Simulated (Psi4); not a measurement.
## Run report: B$_{2}$O$_{2}$, excited-state calculation

B$_{2}$O$_{2}$ (diboron dioxide), computed with CIS/def2-SVP, RHF (Psi4 1.11).

The geometry comes from this level: PBE0-D4/def2-TZVP.

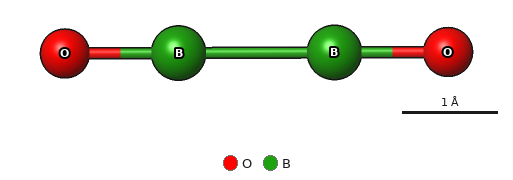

**Figure 1.** The structure (ball-and-stick view, seen at a tilt). Bond lengths as drawn: B–B 1.64 Å and B–O 1.20 Å.

## The input (job.py)
```python
import psi4

psi4.set_memory('1600 MB')
psi4.set_num_threads(1)
psi4.set_output_file('output.dat', False)

geom = psi4.geometry("""
0 1
O     -0.743090     0.459760     1.817650
B     -0.302300     0.187070     0.739120
B      0.302150    -0.186920    -0.739220
O      0.743230    -0.459920    -1.817550
symmetry c1
""")

options = {'basis': 'def2-SVP', 'puream': True, 'scf_type': 'direct', 'ints_tolerance': 1e-12, 'maxiter': 60, 'save_jk': True}
psi4.set_options(options)

from psi4.driver.procrouting.response.scf_response import tdscf_excitations
energy_value, wavefunction = psi4.energy("hf", return_wfn=True)
states = tdscf_excitations(wavefunction, states=4, tda=True)
for k, s in enumerate(states, 1):
    print(f"root {k}: {s['EXCITATION ENERGY'] * 27.211386:.4f} eV  f = {s['OSCILLATOR STRENGTH (LEN)']:.4f}  {s['SYMMETRY']}")
print('E =', round(energy_value, 9))
for k, v in sorted(psi4.core.scalar_variables().items()):
    print(f'{k:45s} {v:18.10f}')
```

Machine: 1 thread of Intel Xeon (Sapphire Rapids), 64 GiB of memory available, shared host.

Launched with:
```bash
python job.py
```

## The program's output
```
Psi4 1.11 release

   => Loading Basis Set <=

    Name: DEF2-SVP
    Role: ORBITAL
    Keyword: BASIS

         ---------------------------------------------------------
                                   SCF
                              RHF Reference
                        1 Threads,   1525 MiB Core
         ---------------------------------------------------------

  ==> Geometry <==

    Molecular point group: c1
    Full point group: C1

    Geometry (in Angstrom), charge = 0, multiplicity = 1:

       Center              X                  Y                   Z               Mass
    ------------   -----------------  -----------------  -----------------  -----------------
         O           -0.743100885192     0.459776808309     1.817640768833    15.994914619570
         B           -0.302310885192     0.187086808309     0.739110768833    11.009305360000
         B            0.302139114808    -0.186903191691    -0.739229231167    11.009305360000
         O            0.743219114808    -0.459903191691    -1.817559231167    15.994914619570

  Running in c1 symmetry.

  Rotational constants: A = 23419425.16908  B =      0.11632  C =      0.11632 [cm^-1]
  Rotational constants: A = 702096703638.59094  B =   3487.12334  C =   3487.12332 [MHz]
  Nuclear repulsion =   66.762222931000380

  Charge       = 0
  Multiplicity = 1
  Electrons    = 26
  Nalpha       = 13
  Nbeta        = 13

  ==> Algorithm <==

  SCF Algorithm Type is DIRECT.
  DIIS enabled.
  MOM disabled.
  Fractional occupation disabled.
  Guess Type is SAD.
  Energy threshold   = 1.00e-06
  Density threshold  = 1.00e-06
  Integral threshold = 1.00e-12

  ==> Primary Basis <==

  Basis Set: DEF2-SVP
    Blend: DEF2-SVP
    Number of shells: 24
    Number of basis functions: 56
    Number of Cartesian functions: 60
    Spherical Harmonics?: true
    Max angular momentum: 2

   => Loading Basis Set <=

    Name: (DEF2-SVP AUX)
    Role: JKFIT
    Keyword: DF_BASIS_SCF

  Starting with a DF guess...

  ==> Integral Setup <==

  DFHelper Memory: AOs need 0.008 GiB; user supplied 1.118 GiB.
  SCF_SUBTYPE=INCORE selected. In-core MEM_DF algorithm will be used.
  Using in-core AOs.

  ==> MemDFJK: Density-Fitted J/K Matrices <==

    J tasked:                   Yes
    K tasked:                   Yes
    wK tasked:                   No
    Memory [MiB]:              1144
    Algorithm:                 Core
    Schwarz Cutoff:           1E-12
    Mask sparsity (%):       4.5281
    Fitting Condition:        1E-10

   => Auxiliary Basis Set <=

  Basis Set: (DEF2-SVP AUX)
    Blend: DEF2-UNIVERSAL-JKFIT
    Number of shells: 100
    Number of basis functions: 304
    Number of Cartesian functions: 364
    Spherical Harmonics?: true
    Max angular momentum: 4

  Minimum eigenvalue in the overlap matrix is 1.6666786889E-03.
  Reciprocal condition number of the overlap matrix is 4.2809904416E-04.
    Using symmetric orthogonalization.

  ==> Pre-Iterations <==

  SCF Guess: Superposition of Atomic Densities via on-the-fly atomic UHF (no occupation information).

   -------------------------
    Irrep   Nso     Nmo
   -------------------------
     A         56      56
   -------------------------
    Total      56      56
   -------------------------

  ==> Iterations <==

                           Total Energy        Delta E     RMS |[F,P]|

   @DF-RHF iter SAD:  -197.42909561800471   -1.97429e+02   0.00000e+00
   @DF-RHF iter   1:  -198.84087880296858   -1.41178e+00   1.19444e-02 DIIS/ADIIS
   @DF-RHF iter   2:  -198.85056699805227   -9.68820e-03   1.21257e-02 DIIS/ADIIS
   @DF-RHF iter   3:  -199.02749385382876   -1.76927e-01   3.65166e-04 DIIS/ADIIS
   @DF-RHF iter   4:  -199.02786570540488   -3.71852e-04   1.09397e-04 DIIS/ADIIS
   @DF-RHF iter   5:  -199.02789139336844   -2.56880e-05   2.33731e-05 DIIS
   @DF-RHF iter   6:  -199.02789292981009   -1.53644e-06   5.42218e-06 DIIS
   @DF-RHF iter   7:  -199.02789301144122   -8.16311e-08   1.35421e-06 DIIS
   @DF-RHF iter   8:  -199.02789301695864   -5.51742e-09   1.73508e-07 DIIS

  DF guess converged.

  ==> DirectJK: Integral-Direct J/K Matrices <==

    J tasked:                  Yes
    K tasked:                  Yes
    wK tasked:                  No
    Integrals threads:           1
    Screening Type:           CSAM
    Screening Cutoff:        1E-12
    Incremental Fock:           No

   @RHF iter   9:  -199.02807302984641   -1.99028e+02   5.80766e-06 DIIS
   @RHF iter  10:  -199.02807306649927   -3.66529e-08   9.20888e-07 DIIS
  Energy and wave function converged.

  ==> Post-Iterations <==

    Orbital Energies [Eh]
    ---------------------

    Doubly Occupied:

       1A    -20.593512     2A    -20.593460     3A     -7.691218
       4A     -7.690494     5A     -1.344433     6A     -1.343704
       7A     -0.719205     8A     -0.661598     9A     -0.643330
      10A     -0.563370    11A     -0.563370    12A     -0.541470
      13A     -0.541470

    Virtual:

      14A      0.044803    15A      0.044803    16A      0.174890
      17A      0.183782    18A      0.285265    19A      0.285265
      20A      0.417015    21A      0.417015    22A      0.419925
      23A      0.433058    24A      0.499793    25A      0.499793
      26A      0.553163    27A      0.875159    28A      1.103095
      29A      1.103095    30A      1.137689    31A      1.145061
      32A      1.207321    33A      1.207321    34A      1.284665
      35A      1.284665    36A      1.308604    37A      1.308604
      38A      1.328381    39A      1.379457    40A      1.379457
      41A      1.593330    42A      1.719134    43A      1.822166
      44A      1.822166    45A      2.301235    46A      2.897526
      47A      2.999472    48A      2.999472    49A      3.017059
      50A      3.017059    51A      3.366218    52A      3.366218
      53A      3.658189    54A      3.658189    55A      3.916537
      56A      3.997399

    Final Occupation by Irrep:
              A
    DOCC [    13 ]
    NA   [    13 ]
    NB   [    13 ]

  @RHF Final Energy:  -199.02807306649927

   => Energetics <=

    Nuclear Repulsion Energy =             66.7622229310003803
    One-Electron Energy =                -404.5994297917000608
    Two-Electron Energy =                 138.8091337942003918
    Total Energy =                       -199.0280730664992745

Computation Completed

Properties will be evaluated at   0.000000,   0.000000,   0.000000 [a0]

Properties computed using the SCF density matrix

 Multipole Moments:

 ------------------------------------------------------------------------------------
     Multipole            Electronic (a.u.)      Nuclear  (a.u.)        Total (a.u.)
 ------------------------------------------------------------------------------------

 L = 1.  Multiply by 2.5417464519 to convert [e a0] to [Debye]
 Dipole X            :         -0.0004601            0.0001644           -0.0002957
 Dipole Y            :          0.0004926           -0.0001757            0.0003169
 Dipole Z            :         -0.0003225            0.0001134           -0.0002092
 Magnitude           :                                                    0.0004813

 ------------------------------------------------------------------------------------

	total time  =          1 seconds =       0.02 minutes

******************************************************************************************
**********                               WARNING                                **********
**********       The names of excited state variables changed between 1.5       **********
**********     and 1.6. For a quick solution, remove the symmetry specifier     **********
**********   from the variable name. For full details, see 'Notes on Psivars'   **********
**********                        in the documentation.                         **********
******************************************************************************************

         ---------------------------------------------------------
                         TDSCF excitation energies
         ---------------------------------------------------------

  ==> Options <==

     Residual threshold  : 1.0000e-04
     Initial guess       : denominators
     Reference           : RHF
     Solver type         : TDA (Davidson)

  ==> Requested Excitations <==

      4 singlet states with A symmetry

  ==> Seeking the lowest 4 singlet states with A symmetry

                         Generalized Davidson Solver

  ==> Options <==

    Max number of iterations        = 60
    Eigenvector tolerance           = 1.0000e-04
    Max number of expansion vectors = 800

  => Iterations <=
                           Max[D[value]]     Max[|R|]   # vectors
  DavidsonSolver iter   1:   3.33285e-01  1.20653e-01     16
  DavidsonSolver iter   2:   4.76615e-02  2.43848e-02     20
  DavidsonSolver iter   3:   6.22716e-04  2.74094e-03     24
  DavidsonSolver iter   4:   6.85886e-06  5.45533e-04     28
  DavidsonSolver iter   5:   2.30008e-07  6.55134e-05     32      Converged

******************************************************************************************
**********                               WARNING                                **********
**********  Length-gauge rotatory strengths are **NOT** gauge-origin invariant  **********
******************************************************************************************

                                    Excitation Energy         Total Energy        Oscillator Strength             Rotatory Strength
     #   Sym: GS->ES (Trans)        au              eV              au          au (length)    au (velocity)    au (length)    au (velocity)
    ---- -------------------- --------------- --------------- --------------- --------------- --------------- --------------- ---------------
     1        A->A (1 A)       0.27081         7.36918        -198.75726       0.0000          0.0000          0.0000          0.0000
     2        A->A (1 A)       0.28024         7.62575        -198.74783       0.0000          0.0000         -0.0000         -0.0000
     3        A->A (1 A)       0.28024         7.62575        -198.74783       0.0000          0.0000         -0.0000         -0.0000
     4        A->A (1 A)       0.28499         7.75510        -198.74308       0.0000          0.0000         -0.0000         -0.0000

Contributing excitations
Only contributions with abs(coeff) > 1.00e-01 will be printed:

Excited State    1 (1 A):   0.27081 au   168.25 nm f = 0.0000
  Sums of squares: Xssq =  1.000000e+00
     10a  ->  19a    -0.217077 ( 4.712%)
     11a  ->  18a     0.217077 ( 4.712%)
     12a  ->  15a    -0.659704 (43.521%)
     13a  ->  14a     0.659704 (43.521%)

Excited State    2 (1 A):   0.28024 au   162.59 nm f = 0.0000
  Sums of squares: Xssq =  1.000000e+00
     10a  ->  19a    -0.206765 ( 4.275%)
     11a  ->  18a    -0.206765 ( 4.275%)
     12a  ->  15a    -0.665764 (44.324%)
     13a  ->  14a    -0.665764 (44.324%)

Excited State    3 (1 A):   0.28024 au   162.59 nm f = 0.0000
  Sums of squares: Xssq =  1.000000e+00
     10a  ->  18a    -0.206765 ( 4.275%)
     11a  ->  19a     0.206765 ( 4.275%)
     12a  ->  14a    -0.665764 (44.324%)
     13a  ->  15a     0.665764 (44.324%)

Excited State    4 (1 A):   0.28499 au   159.87 nm f = 0.0000
  Sums of squares: Xssq =  1.000000e+00
     10a  ->  15a     0.649963 (42.245%)
     11a  ->  14a    -0.649962 (42.245%)
     12a  ->  19a     0.242401 ( 5.876%)
     13a  ->  18a    -0.242401 ( 5.876%)

******************************************************************************************
**********                               WARNING                                **********
**********       The names of excited state variables changed between 1.5       **********
**********     and 1.6. For a quick solution, remove the symmetry specifier     **********
**********   from the variable name. For full details, see 'Notes on Psivars'   **********
**********                        in the documentation.                         **********
******************************************************************************************
```

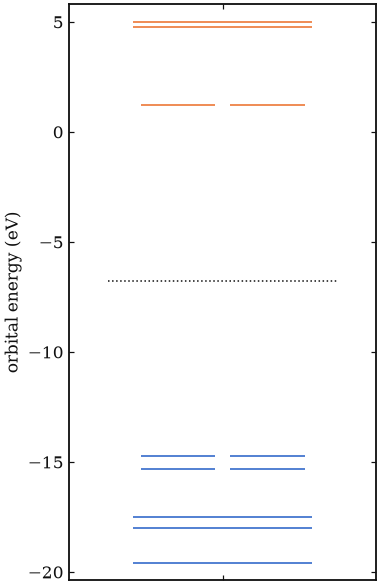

**Figure 2.** Orbital energies near the frontier (SCF reference); the dotted line parts filled from empty levels, and levels within 0.02 eV of each other stand side by side. Highest filled −14.73 eV, lowest empty 1.22 eV, 15.95 eV apart.

## Results in brief

| quantity | value |
| --- | --- |
| outcome | converged |
| total energy | −199.028073 hartree |
| basis functions | 56 |
| HOMO of the SCF reference | −14.73 eV |
| LUMO of the SCF reference | 1.22 eV |
| lowest excitation | 7.37 eV |
| wall time | 4.2 s |
| peak memory | 0.19 GiB |
